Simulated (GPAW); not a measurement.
# Settings that the conductance of a V chain with one S atom in line needs

How do the numerical settings move the conductance of a V chain with one S atom in line?

Calculated with GPAW 26.7.0; GPAW LCAO, PAW setups; Landauer transmission from Green's functions with principal layers (ASE), zero bias.

### Step 1. Set-up

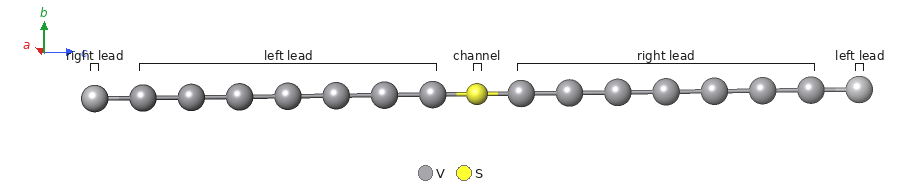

Start, viewed from the side, with the c axis across the page; vanadium grey, sulfur yellow. Some periodic images of atoms are drawn too.

The cell holds 15 atoms: 14 V and 1 S. Its edges and angles: a = 9.000 Å, b = 9.000 Å, c = 32.629 Å, α = 90.0°, β = 90.0°, γ = 90.0°. Regions: left lead, 7 atoms (7 V); channel, 1 atom (1 S); right lead, 7 atoms (7 V). Vacuum lies along a and b. The structure is stacked along c, and the current runs across the ab planes.

### Step 2. Base settings

All settings start at ordinary values; they are then varied in turn, with meshes following the cell where its length changes.

Contents of run.py:

```python
import json
import numpy as np
from ase import Atoms
from ase.transport.calculators import TransportCalculator
from gpaw import GPAW, FermiDirac
from gpaw.lcao.tools import get_lcao_hamiltonian
from scipy.linalg import eigh

# The junction with lead layers at both ends, along the third cell vector
device = Atoms(
    ['V', 'V', 'V', 'V', 'V', 'V', 'V', 'S', 'V', 'V', 'V', 'V', 'V', 'V', 'V'],
    positions=[
        [4.50000, 4.50000, 1.10000],
        [4.50000, 4.50000, 3.30000],
        [4.50000, 4.50000, 5.50000],
        [4.50000, 4.50000, 7.70000],
        [4.50000, 4.50000, 9.90000],
        [4.50000, 4.50000, 12.10000],
        [4.50000, 4.50000, 14.30000],
        [4.50000, 4.50000, 16.31450],
        [4.50000, 4.50000, 18.32900],
        [4.50000, 4.50000, 20.52900],
        [4.50000, 4.50000, 22.72900],
        [4.50000, 4.50000, 24.92900],
        [4.50000, 4.50000, 27.12900],
        [4.50000, 4.50000, 29.32900],
        [4.50000, 4.50000, 31.52900]],
    cell=[[9.0, 0.0, 0.0], [0.0, 9.0, 0.0], [0.0, 0.0, 32.629]],
    pbc=True,
    magmoms=[2.0, 2.0, 2.0, 2.0, 2.0, 2.0, 2.0, 0.0, 2.0, 2.0, 2.0, 2.0, 2.0, 2.0, 2.0])

# One principal layer of the lead: the first 5 atoms of the device
lead = Atoms(
    ['V', 'V', 'V', 'V', 'V'],
    positions=[
        [4.50000, 4.50000, 1.10000],
        [4.50000, 4.50000, 3.30000],
        [4.50000, 4.50000, 5.50000],
        [4.50000, 4.50000, 7.70000],
        [4.50000, 4.50000, 9.90000]],
    cell=[[9.0, 0.0, 0.0], [0.0, 9.0, 0.0], [0.0, 0.0, 11.0]],
    pbc=True,
    magmoms=[2.0, 2.0, 2.0, 2.0, 2.0])

settings = dict(mode='lcao', basis='dzp', xc='LDA', h=0.2,
                occupations=FermiDirac(0.1), maxiter=250,
                mixer=dict(beta=0.05, nmaxold=8, weight=100.0),
                convergence=dict(density=0.0001))
energies = np.arange(-3, 3 + 1e-9, 0.075)
eta = 0.0001
n1, n2 = 1, 1
# k and -k transmit alike, so half of the mesh across the current serves
mesh = [(i, j) for i in range(n1) for j in range(n2) if (i, j) <= (-i % n1, -j % n2)]
weights = np.array([1 if (i, j) == (-i % n1, -j % n2) else 2 for i, j in mesh]) / (n1 * n2)

# [... helper functions left out ...]
fermi_lead = ground_state(lead, (1, 1, 10), 'lead.txt')
fermi_device = ground_state(device, (1, 1, 3), 'device.txt')
# [... loop over the mesh left out, but for ...]
        # Shift the lead onto the potential of the device's first layer
        shift = ((H[:, 0, 0] - H0[:, 0, 0]) / S0[0, 0]).real.mean()
# [...]
kT = 8.617333e-5 * 200
bias = [0.1, 0.2, 0.5, 1.0, 1.5, 2.0]
# [... integrals and printing left out ...]
```

Command:

```sh
$ OMP_NUM_THREADS=1 OPENBLAS_NUM_THREADS=1 python run.py
```

The log of the run:

```text
basis functions: device 419, principal layer 145
Fermi level: lead -2.6644 eV, device -2.7212 eV; lead shifted by 0.0104 eV
largest coupling past the next layer 8.15e-06 eV, largest misfit of the first layer 0.246 eV
  E-E_F (eV)   T up        T down      [channel counts left out]
    -3.000    6.6406e-02  1.3654e-05
    -2.925    8.0569e-02  1.3971e-05
    -2.850    9.5624e-02  1.4333e-05
    -2.775    1.1171e-01  1.4784e-05
    -2.700    1.5435e-01  1.5469e-05
    -2.625    1.4524e-01  1.7391e-05
    -2.550    1.6168e-01  1.0296e-02
    -2.475    1.7675e-01  3.3232e-02
    -2.400    1.8977e-01  5.0028e-02
    -2.325    2.0021e-01  6.4105e-02
    -2.250    2.0776e-01  7.6403e-02
    -2.175    2.1237e-01  8.7379e-02
    -2.100    2.1419e-01  9.7352e-02
    -2.025    3.5539e-01  1.0540e-01
    -1.950    5.3560e-01  1.1404e-01
    -1.875    7.5832e-01  1.2117e-01
[...]
2.475    4.1387e-01  6.5642e-01
     2.550    4.1144e-01  6.3784e-01
     2.625    4.0741e-01  6.1272e-01
     2.700    4.0247e-01  5.8111e-01
     2.775    3.9712e-01  5.4435e-01
     2.850    3.9174e-01  5.0501e-01
     2.925    3.8661e-01  4.6635e-01
     3.000    3.8190e-01  4.3193e-01
conductance at 200 K: 1.2537 G0 a cell; thermopower 0.2583 uV/K
current from the zero-bias T(E) at 0.1 V: 9.7119 uA
current from the zero-bias T(E) at 0.2 V: 19.426 uA
current from the zero-bias T(E) at 0.5 V: 48.872 uA
current from the zero-bias T(E) at 1.0 V: 101.81 uA
current from the zero-bias T(E) at 1.5 V: 164.93 uA
current from the zero-bias T(E) at 2.0 V: 227.89 uA
```

The job ended after 16 min (1 thread of Intel Xeon Platinum 8259CL at 2.50GHz (Skylake/Cascade Lake), shared host; peak memory 1.6 GiB).

This step gave:

- conductance: 1.254 G₀
- largest coupling past the next principal layer: 8.15e-6 eV
- largest misfit of the first principal layer: 0.2464 eV
- shift that aligns the lead: 0.01036 eV
- basis functions of the junction: 419
- basis functions of a principal layer: 145
- transmission at the Fermi level, spin up: 1.813
- transmission at the Fermi level, spin down: 0.6952

Each spin. The transmission, zone mean by energy, zero at the Fermi level:

```
energy (eV)  T, spin up  T, spin down
    -3.0000      0.0664        1.4e-5
    -2.7750       0.112        1.5e-5
    -2.4750       0.177        0.0332
    -2.2500       0.208        0.0764
    -2.0250       0.355         0.105
    -1.7250        1.22         0.132
    -1.5000        1.85         0.141
    -1.2750        2.28         0.141
    -0.9750        2.78         0.603
    -0.8250        2.82         0.679
    -0.7500        2.80         0.750
    -0.5250        2.35         0.918
    -0.2250        1.86         0.769
     0.0000        1.81         0.695
     0.2250        1.71         0.765
     0.5250        1.43          1.39
     0.7500        1.26          2.05
     0.8250        1.17          2.11
     0.9750       0.532          2.06
     1.2750       0.509          1.64
     1.5000       0.492         0.690
     1.7250       0.474         0.745
     2.0250       0.414         0.692
     2.2500       0.397         0.683
     2.4750       0.414         0.656
     2.7750       0.397         0.544
     3.0000       0.382         0.432
```

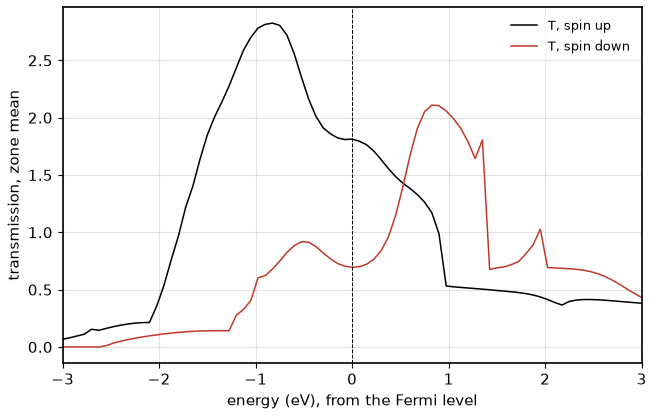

Transmission, zone mean, plotted against energy.

Not self-consistent under bias; the bias window is split evenly. Current through one cell, from the zero-bias transmission against bias:

```
bias (V)  current through one cell, from the zero-bias transmission (μA)
   0.100                                                            9.71
   0.200                                                            19.4
   0.500                                                            48.9
   1.000                                                             102
   1.500                                                             165
   2.000                                                             228
```

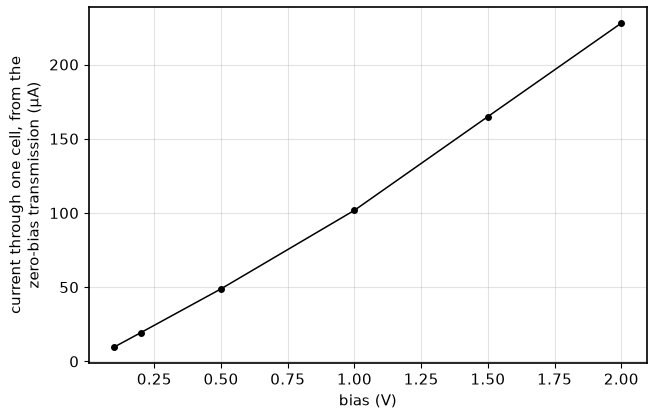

Current through one cell, from the zero-bias transmission, plotted against bias.

Site moment by atom:

```
atom  site moment (μB)
  V1              1.22
  V2              1.10
  V3              1.32
  V4              0.93
  V5              1.49
  V6              0.63
  V7              1.87
  S8             -0.04
  V9              1.87
 V10              0.63
 V11              1.49
 V12              0.93
 V13              1.32
 V14              1.10
 V15              1.22
```

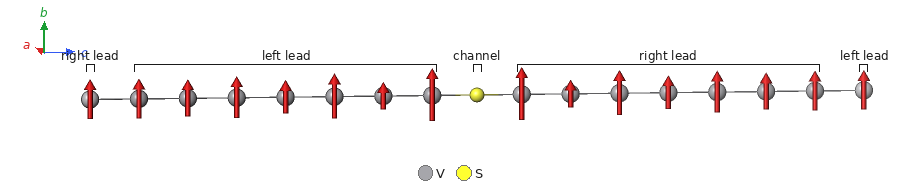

Site moment as arrows, the longest 1.87 μB. Up and down stand for the sign. Arrows give size and sign along the axis of quantisation, drawn up and down the page. Each arrow also spans its atom, so small moments look longer than they are. Some periodic images of atoms are drawn too.

Couplings past the next layer reach 8.2e-6 eV, small enough to drop; the matrix elements of the cell's first layer differ from the bulk lead's by up to 0.25 eV. That layer keeps its own values in the calculation, and only beyond it is the lead taken as perfect. The Fermi levels of lead and junction count from different zeros of potential, one for each periodic cell; with both set to zero, the small remaining shift is what aligns them. By hand: G = 1.254 × 77.48 μS = 97.1 μS, a resistance of 10.3 kΩ; at 0.1 V a linear junction would pass 9.71 μA, and the integral over the bias window gives 9.71 μA.

### Step 3. Varying the periods in a principal layer

A principal layer must be long enough that orbitals couple only to the neighbouring layers.

Edit run.py of step 2 so:

```diff
@@ -31,5 +31,5 @@
 
-# One principal layer of the lead: the first 5 atoms of the device
+# One principal layer of the lead: the first 3 atoms of the device
 lead = Atoms(
-    ['V', 'V', 'V', 'V', 'V'],
+    ['V', 'V', 'V'],
     positions=[
@@ -37,8 +37,6 @@
         [4.50000, 4.50000, 3.30000],
-        [4.50000, 4.50000, 5.50000],
-        [4.50000, 4.50000, 7.70000],
-        [4.50000, 4.50000, 9.90000]],
-    cell=[[9.0, 0.0, 0.0], [0.0, 9.0, 0.0], [0.0, 0.0, 11.0]],
+        [4.50000, 4.50000, 5.50000]],
+    cell=[[9.0, 0.0, 0.0], [0.0, 9.0, 0.0], [0.0, 0.0, 6.6]],
     pbc=True,
-    magmoms=[2.0, 2.0, 2.0, 2.0, 2.0])
+    magmoms=[2.0, 2.0, 2.0])
 
@@ -56,3 +54,3 @@
 # [... helper functions left out ...]
-fermi_lead = ground_state(lead, (1, 1, 10), 'lead.txt')
+fermi_lead = ground_state(lead, (1, 1, 17), 'lead.txt')
 fermi_device = ground_state(device, (1, 1, 3), 'device.txt')
```

The log of the run:

```text
basis functions: device 419, principal layer 87
Fermi level: lead -2.6642 eV, device -2.7212 eV; lead shifted by 0.0112 eV
largest coupling past the next layer 1.23e-01 eV, largest misfit of the first layer 0.109 eV
  E-E_F (eV)   T up        T down      channels up  channels down
    -3.000    6.0555e-02  1.4821e-08    1.0000    0.0000
    -2.925    7.9505e-02  1.4179e-08    1.0000    0.0000
    -2.850    9.5542e-02  1.3469e-08    1.0000    0.0000
    -2.775    1.0578e-01  1.2641e-08    1.0000    0.0000
    -2.700    1.1619e-01  1.1535e-08    1.0000    0.0000
    -2.625    1.3325e-01  9.3827e-09    1.0000    0.0000
    -2.550    1.5463e-01  1.2945e-02    1.0000    1.0000
    -2.475    1.7494e-01  3.2010e-02    1.0000    1.0000
    -2.400    1.9128e-01  4.3814e-02    1.0000    1.0000
    -2.325    2.0296e-01  5.2834e-02    1.0000    1.0000
    -2.250    2.1023e-01  6.1431e-02    1.0000    1.0000
    -2.175    2.1365e-01  7.1719e-02    1.0000    1.0000
    -2.100    2.1396e-01  8.5284e-02    1.0000    1.0000
    -2.025    3.5408e-01  1.0040e-01    3.0000    1.0000
    -1.950    5.3172e-01  1.1290e-01    3.0000    1.0000
    -1.875    7.5685e-01  1.2147e-01    3.0000    1.0000
[...]
2.475    4.1351e-01  6.4910e-01    1.0000    2.0000
     2.550    4.0946e-01  6.3352e-01    1.0000    2.0000
     2.625    4.0383e-01  6.1448e-01    1.0000    2.0000
     2.700    3.9722e-01  5.9006e-01    1.0000    2.0000
     2.775    3.9019e-01  5.5827e-01    1.0000    2.0000
     2.850    3.8321e-01  5.1815e-01    1.0000    2.0000
     2.925    3.7669e-01  4.7066e-01    1.0000    2.0000
     3.000    3.7090e-01  3.9529e-01    1.0000    2.0000
conductance at 200 K: 1.2799 G0 a cell; thermopower 5.795 uV/K
current from the zero-bias T(E) at 0.1 V: 10.037 uA
current from the zero-bias T(E) at 0.2 V: 20.345 uA
current from the zero-bias T(E) at 0.5 V: 50.117 uA
current from the zero-bias T(E) at 1.0 V: 103.29 uA
current from the zero-bias T(E) at 1.5 V: 166.6 uA
current from the zero-bias T(E) at 2.0 V: 229.72 uA
```

Wall time 14 min (1 thread); peak memory 1.5 GiB.

Numbers from this step:

| Property | Result |
| --- | --- |
| conductance | 1.280 G₀ |
| thermopower | 5.795 μV/K |
| largest coupling past the next principal layer | 0.1231 eV |
| largest misfit of the first principal layer | 0.1089 eV |
| shift that aligns the lead | 0.01119 eV |
| basis functions of a principal layer | 87 |
| transmission at the Fermi level, spin up | 1.794 |
| lead channels, spin up | 6 |
| transmission at the Fermi level, spin down | 0.6855 |
| lead channels, spin down | 4 |

Each spin. Transmission, zone mean against energy, zero at the Fermi level:

```
energy (eV)  T, spin up  T, spin down
     -3.000      0.0606        1.5e-8
     -2.475       0.175        0.0320
     -2.025       0.354         0.100
     -1.500        1.84         0.138
     -0.975        2.79         0.564
     -0.900        2.83         0.634
     -0.525        2.36         0.801
     -0.075        1.79          1.22
      0.000        1.79         0.685
      0.525        1.45          1.41
      0.825        1.18          2.11
      0.975       0.531          2.05
      1.500       0.494         0.640
      2.025       0.405         0.696
      2.475       0.414         0.649
      3.000       0.371         0.395
```

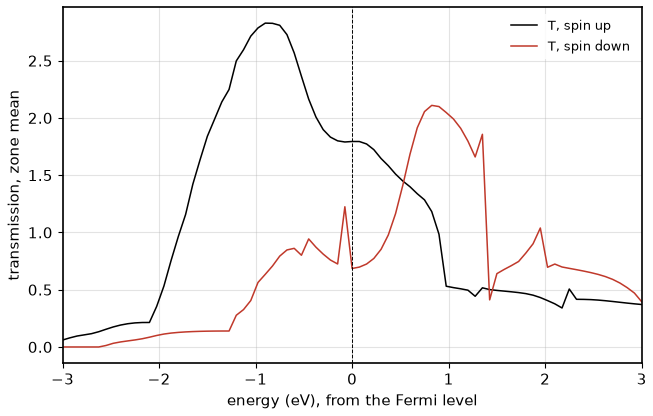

Transmission, zone mean against energy.

Crossings of the lead's bands, unfolded to its shortest repeat. Open channels, zone mean against energy, zero at the Fermi level:

```
energy (eV)  channels, spin up  channels, spin down
     -3.000                  1                    0
     -2.475                  1                    1
     -2.025                  3                    1
     -1.500                  4                    1
     -0.975                  4                    4
     -0.525                  6                    4
      0.000                  6                    4
      0.525                  6                    4
      0.975                  4                    6
      1.500                  2                    4
      2.025                  2                    2
      2.475                  1                    2
      3.000                  1                    2
```

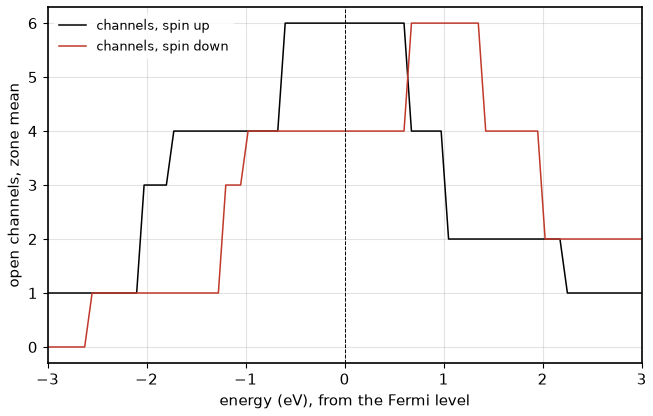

Open channels, zone mean against energy.

Not self-consistent under bias; the bias window is split evenly. The current through one cell, from the zero-bias transmission by bias:

```
bias (V)  current through one cell, from the zero-bias transmission (μA)
   0.100                                                            10.0
   0.200                                                            20.3
   0.500                                                            50.1
   1.000                                                             103
   1.500                                                             167
   2.000                                                             230
```

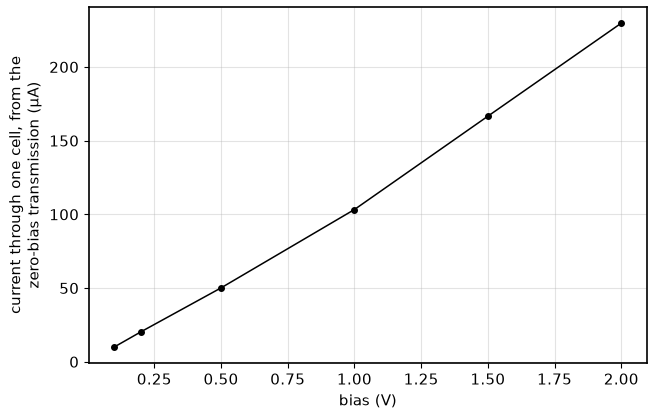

Current through one cell, from the zero-bias transmission, plotted against bias.

The conductance, 1.28 G₀, lies 2.1 % above that of the base run. Couplings past the next layer reach 0.12 eV, too large to drop without error; the matrix elements of the cell's first layer differ from the bulk lead's by up to 0.11 eV. That layer keeps its own values in the calculation, and only beyond it is the lead taken as perfect.

### Step 4. Varying the periods in a principal layer

Edit run.py of step 3 so:

```diff
@@ -31,5 +31,5 @@
 
-# One principal layer of the lead: the first 3 atoms of the device
+# One principal layer of the lead: the first 4 atoms of the device
 lead = Atoms(
-    ['V', 'V', 'V'],
+    ['V', 'V', 'V', 'V'],
     positions=[
@@ -37,6 +37,7 @@
         [4.50000, 4.50000, 3.30000],
-        [4.50000, 4.50000, 5.50000]],
-    cell=[[9.0, 0.0, 0.0], [0.0, 9.0, 0.0], [0.0, 0.0, 6.6]],
+        [4.50000, 4.50000, 5.50000],
+        [4.50000, 4.50000, 7.70000]],
+    cell=[[9.0, 0.0, 0.0], [0.0, 9.0, 0.0], [0.0, 0.0, 8.8]],
     pbc=True,
-    magmoms=[2.0, 2.0, 2.0])
+    magmoms=[2.0, 2.0, 2.0, 2.0])
 
@@ -54,3 +55,3 @@
 # [... helper functions left out ...]
-fermi_lead = ground_state(lead, (1, 1, 17), 'lead.txt')
+fermi_lead = ground_state(lead, (1, 1, 13), 'lead.txt')
 fermi_device = ground_state(device, (1, 1, 3), 'device.txt')
```

The log of the run:

```text
basis functions: device 419, principal layer 116
Fermi level: lead -2.6634 eV, device -2.7212 eV; lead shifted by 0.0107 eV
largest coupling past the next layer 4.12e-04 eV, largest misfit of the first layer 0.210 eV
  E-E_F (eV)   T up        T down      [channel counts left out]
    -3.000    6.6429e-02  2.0586e-05
    -2.925    8.0640e-02  2.1258e-05
    -2.850    9.5690e-02  2.1991e-05
    -2.775    1.1171e-01  2.2824e-05
    -2.700    1.2843e-01  2.3883e-05
    -2.625    1.4533e-01  2.6073e-05
    -2.550    1.6167e-01  1.3023e-02
    -2.475    1.7671e-01  3.3934e-02
    -2.400    1.9004e-01  5.0179e-02
    -2.325    2.0012e-01  6.3949e-02
    -2.250    2.0772e-01  7.6023e-02
    -2.175    2.1238e-01  8.6811e-02
    -2.100    2.1423e-01  9.6557e-02
    -2.025    3.5540e-01  1.0538e-01
    -1.950    5.3538e-01  1.1329e-01
    -1.875    7.5842e-01  1.2026e-01
[...]
2.475    4.1371e-01  8.5311e-01
     2.550    4.1128e-01  8.5546e-01
     2.625    4.0726e-01  8.5299e-01
     2.700    4.0232e-01  8.4610e-01
     2.775    3.9698e-01  8.3635e-01
     2.850    3.9161e-01  8.2554e-01
     2.925    3.8648e-01  8.1569e-01
     3.000    3.8177e-01  8.0762e-01
conductance at 200 K: 1.2483 G0 a cell; thermopower 0.2576 uV/K
current from the zero-bias T(E) at 0.1 V: 9.6749 uA
current from the zero-bias T(E) at 0.2 V: 19.366 uA
current from the zero-bias T(E) at 0.5 V: 48.74 uA
current from the zero-bias T(E) at 1.0 V: 101.63 uA
current from the zero-bias T(E) at 1.5 V: 164.8 uA
current from the zero-bias T(E) at 2.0 V: 227.79 uA
```

Elapsed: 14 min, on 1 thread; peak memory 1.5 GiB.

This step gave:

* conductance: 1.248 G₀
* largest coupling past the next principal layer: 4.12e-4 eV
* largest misfit of the first principal layer: 0.2104 eV
* shift that aligns the lead: 0.01068 eV
* basis functions of a principal layer: 116
* transmission at the Fermi level, spin up: 1.805
* transmission at the Fermi level, spin down: 0.6902

Each spin. Table of transmission, zone mean by energy, zero at the Fermi level:

```
energy (eV)  T, spin up  T, spin down
     -3.000      0.0664        2.1e-5
     -2.475       0.177        0.0339
     -2.025       0.355         0.105
     -1.500        1.85         0.140
     -0.975        2.78         0.575
     -0.825        2.82         0.677
     -0.525        2.36         0.912
      0.000        1.81         0.690
      0.525        1.43          1.40
      0.825        1.17          2.12
      0.975       0.532          2.07
      1.500       0.493         0.729
      2.025       0.414         0.790
      2.475       0.414         0.853
      3.000       0.382         0.808
```

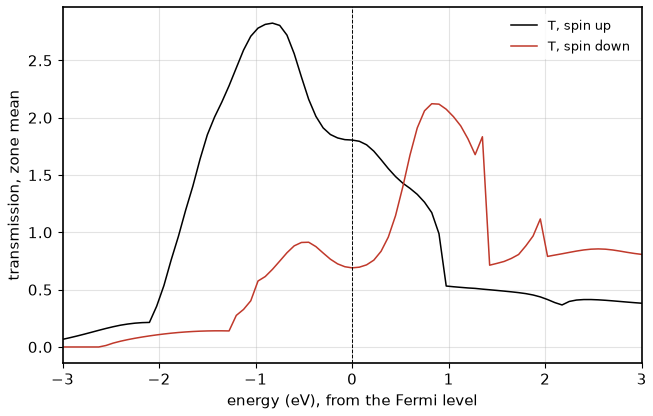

Transmission, zone mean, plotted against energy.

Not self-consistent under bias; the bias window is split evenly. The current through one cell, from the zero-bias transmission by bias:

```
bias (V)  current through one cell, from the zero-bias transmission (μA)
   0.100                                                            9.67
   0.200                                                            19.4
   0.500                                                            48.7
   1.000                                                             102
   1.500                                                             165
   2.000                                                             228
```

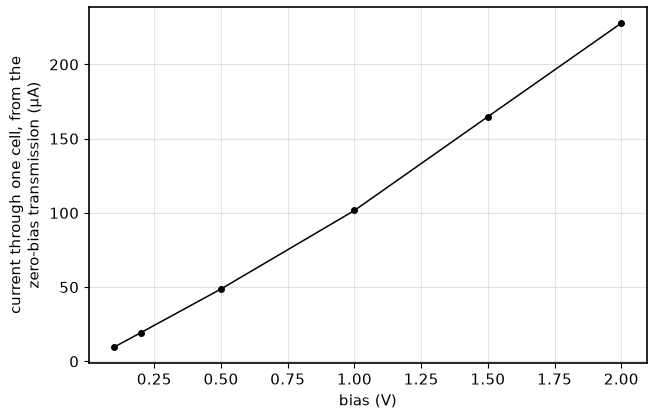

Current through one cell, from the zero-bias transmission, plotted against bias.

The conductance, 1.25 G₀, lies 0.4 % below that of the base run. Couplings past the next layer reach 4.1e-4 eV, small enough to drop; the matrix elements of the cell's first layer differ from the bulk lead's by up to 0.21 eV. That layer keeps its own values in the calculation, and only beyond it is the lead taken as perfect.

(Continued in part 2 of 4.)

[Logs are printed without paths, hosts, clocks, repeated set-up lines and the standing remarks that a program may print on its own settings, such as how far it seeks lower states.]

[Hosts, paths, dates, database ids (printed as entryN), source tags and the programs' standing remarks are cut or masked in the printed files.]
